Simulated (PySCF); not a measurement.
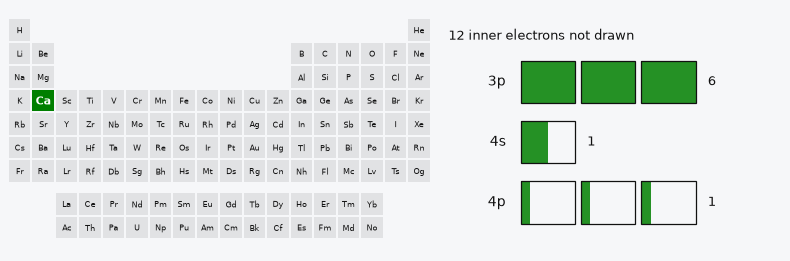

**Figure 1.** Left, the place of calcium in the periodic table; right, the outer shells of the nominal configuration: a box for each of the 2l + 1 orbitals, shaded by the share of the shell that is filled, with the electron count at the right.

# Atomic calculation, with input and output: Ca

- system: Ca, configuration 1s2 2s2 2p6 3s2 3p6 4s1 4p1, multiplicity 3.
- method: unrestricted M06-L, aug-cc-pVDZ-X2C, spin-free X2C-1e, Gaussian nucleus (PySCF)

**Input file**
```python
from pyscf import gto, scf, dft, mp, cc
import basis_set_exchange as bse
mol = gto.M(atom="Ca 0 0 0", charge=0, spin=2, symmetry="D2h",
            basis=gto.basis.parse(bse.get_basis("aug-cc-pVDZ-X2C", elements=["Ca"], fmt="nwchem")),
            nucmod="G")
mf = dft.UKS(mol, xc="M06L").sfx2c1e()
mf.irrep_nelec = {'Ag': (4, 3), 'B1u': (2, 2), 'B2u': (3, 2), 'B3u': (2, 2)}
mf.kernel()
```

The script is an equivalent of what the driver set up; the driver started from orbitals of its own, so the log can be shorter than this script's would be, and it computed the properties (radii, ⟨L²⟩, response) afterwards. It held the occupations shell by shell, which the script's counts by irreducible representation don't always enforce.

**Output (extracts)**
```
damping factor = 0
level_shift factor = 0
DIIS = <class 'pyscf.scf.diis.CDIIS'>
diis_start_cycle = 1
diis_space = 10
diis_damp = 0
SCF conv_tol = 1e-09
SCF conv_tol_grad = None
number electrons alpha = 11  beta = 9
XC functionals = M06L
    Y. Zhao and D. G. Truhlar.,  J. Chem. Phys. 125, 194101 (2006)
    Y. Zhao and D. G. Truhlar.,  J. Chem. Phys. 125, 194101 (2006)
    Y. Zhao and D. G. Truhlar.,  Theor. Chem. Acc. 120, 215 (2008)
cycle= 1 E= -680.342014088669  delta_E= -0.00197  |g|= 0.00571  |ddm|= 0.34
cycle= 2 E= -680.342116376625  delta_E= -0.000102  |g|= 0.0013  |ddm|= 0.111
cycle= 3 E= -680.342123503306  delta_E= -7.13e-06  |g|= 0.0013  |ddm|= 0.0408
cycle= 4 E= -680.342123419075  delta_E= 8.42e-08  |g|= 0.000402  |ddm|= 0.00123
cycle= 5 E= -680.342123481581  delta_E= -6.25e-08  |g|= 0.000447  |ddm|= 0.00289
cycle= 6 E= -680.342123546719  delta_E= -6.51e-08  |g|= 0.00107  |ddm|= 0.00055
cycle= 7 E= -680.342123487157  delta_E= 5.96e-08  |g|= 0.000466  |ddm|= 0.00027
cycle= 8 E= -680.342123475178  delta_E= 1.2e-08  |g|= 0.000423  |ddm|= 0.000127
cycle= 9 E= -680.342123468822  delta_E= 6.36e-09  |g|= 0.000409  |ddm|= 4.79e-05
cycle= 10 E= -680.342123467761  delta_E= 1.06e-09  |g|= 0.000407  |ddm|= 7.45e-06
[... 79 cycles left out ...]
cycle= 40 E= -680.34212354096  delta_E= 3.2e-09  |g|= 0.000139  |ddm|= 8.99e-05
cycle= 41 E= -680.34212360452  delta_E= -6.36e-08  |g|= 0.000598  |ddm|= 0.00147
cycle= 42 E= -680.342123634188  delta_E= -2.97e-08  |g|= 0.00102  |ddm|= 0.000127
cycle= 43 E= -680.342123547958  delta_E= 8.62e-08  |g|= 0.000133  |ddm|= 0.00135
cycle= 44 E= -680.342123542067  delta_E= 5.89e-09  |g|= 0.000136  |ddm|= 0.000172
cycle= 45 E= -680.34212354193  delta_E= 1.37e-10  |g|= 0.000134  |ddm|= 1.88e-05
cycle= 46 E= -680.342123547077  delta_E= -5.15e-09  |g|= 0.000115  |ddm|= 0.000187
cycle= 47 E= -680.342123574264  delta_E= -2.72e-08  |g|= 0.000238  |ddm|= 0.000899
cycle= 48 E= -680.342123575985  delta_E= -1.72e-09  |g|= 0.000249  |ddm|= 5.83e-05
cycle= 49 E= -680.342123571166  delta_E= 4.82e-09  |g|= 0.000193  |ddm|=
```

**What the run reported**

- outcome: not converged
- total energy: −680.342124 hartree
- ⟨S²⟩: 2.001
- ⟨L²⟩: 2.03
- SCF iterations: 170
- hardware: 1 CPU thread, shared host
- CPU time: 11 s (integrals apart)

**What went wrong**

The run did not meet its convergence test in 170 iterations, so its last values are not results. This is not the ground configuration of the species.
